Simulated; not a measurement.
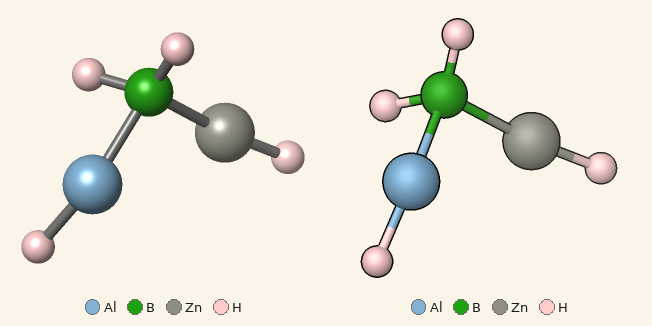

Both panels show the same species.

Question: Give the formula.

Answer: AlBH4Zn, 7 atoms: 1 aluminium, 1 boron, 4 hydrogen and 1 zinc.

Question: How many bonds of each kind are drawn?

Answer: 2 B–H, 1 Al–B, 1 Zn–H, 1 B–Zn, 1 Al–H. Sticks follow a distance rule.

Question: What is the point group of this geometry?

Answer: C1.

Question: How many sets of symmetry-equivalent atoms are there?

Answer: 7: 1 Al, 1 B, 1 Zn, 1 H, 1 H, 1 H, 1 H.

More results for the same structure follow; atom numbers are the same in all pictures, views and colours differ. The computed structure is the end point of a PBE0-D4/def2-TZVP optimisation. No frequency run is at hand to confirm it as a minimum.

**Shape**

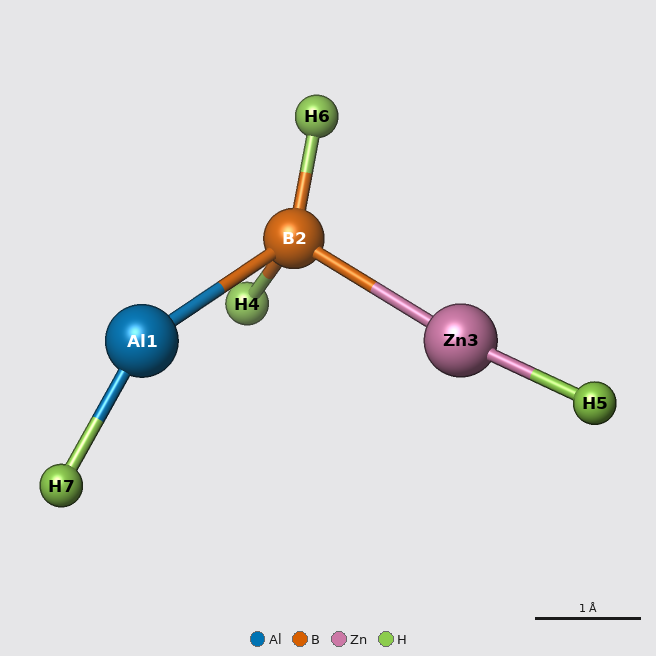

Atoms carry their numbers in the input. No frequency run is at hand to confirm it as a minimum.

What are the angles B2–Al1–H7, Al1–B2–Zn3, Al1–B2–H4, Al1–B2–H6, Zn3–B2–H4, Zn3–B2–H6, H4–B2–H6, B2–Zn3–H5?

| angle | degrees |
| --- | --- |
| B2–Al1–H7 | 148.1 |
| Al1–B2–Zn3 | 98.3 |
| Al1–B2–H4 | 80.3 |
| Al1–B2–H6 | 132.1 |
| Zn3–B2–H4 | 112.3 |
| Zn3–B2–H6 | 111.4 |
| H4–B2–H6 | 118.5 |
| B2–Zn3–H5 | 174.2 |

**Electronic properties**

No frequency run is at hand to confirm it as a minimum. Level of theory: RKS PBE0-D4/def2-TZVPP.

Question: Give the HOMO energy (Kohn–Sham orbital) at this level.

Answer: −6.30 eV.

Question: Give the LUMO energy (Kohn–Sham orbital) at this level.

Answer: −2.06 eV.

Question: Estimate the dispersion correction.

Answer: −10.6 kJ/mol.

**Dipole moment**

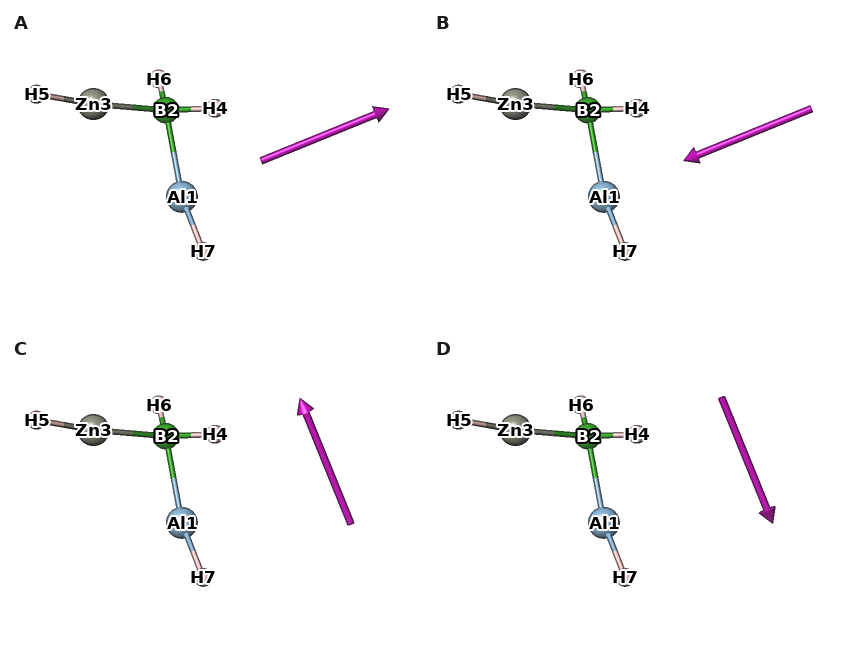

The same molecule four times, each with an arrow. No frequency run is at hand to confirm it as a minimum. Properties computed with RKS PBE0-D4/def2-TZVP.

Question: Which arrow points along the dipole moment, from the negative to the positive end?

Answer: D. The dipole moment is 2.54 D; it points from the side of H5 to the side of H7 (the outermost atoms at the two ends).

**Charges**

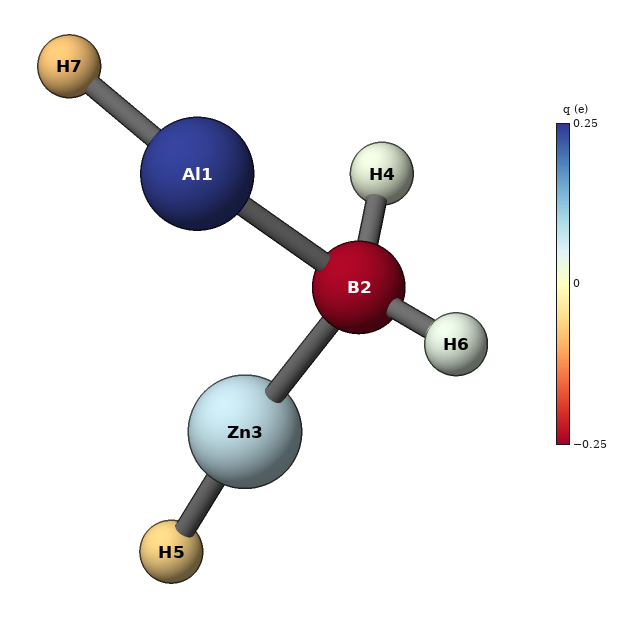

Atoms are coloured by their Mulliken charges. No frequency run is at hand to confirm it as a minimum. Method: RKS PBE0-D4/def2-TZVP.

Question: Which atom carries the highest charge (most positive or least negative)?

Answer: Al1 (0.24 e).

Question: And the lowest?

Answer: B2 (−0.24 e).

List the Mulliken charges.

```json
{"atom": "Al1", "value (e)": "0.24"}
{"atom": "B2", "value (e)": "−0.24"}
{"atom": "Zn3", "value (e)": "0.07"}
{"atom": "H4", "value (e)": "0.03"}
{"atom": "H5", "value (e)": "−0.06"}
{"atom": "H6", "value (e)": "0.03"}
{"atom": "H7", "value (e)": "−0.07"}
```

Mulliken values depend strongly on the basis set and can even reverse the polarity of a bond.

Wall time of the runs with 7 atoms in the input: PBE0-D4/def2-TZVPP, 4 s; PBE0-D4/def2-TZVP, 23 s. They ran on 2 threads of Arm Neoverse V1. Launch command: `dft run in.yaml --threads 2 --pin off --events-out ev --progress --plain --max-ram 4352MiB`. This isn't a like-for-like benchmark. The hosts were shared, and the program was a development build.
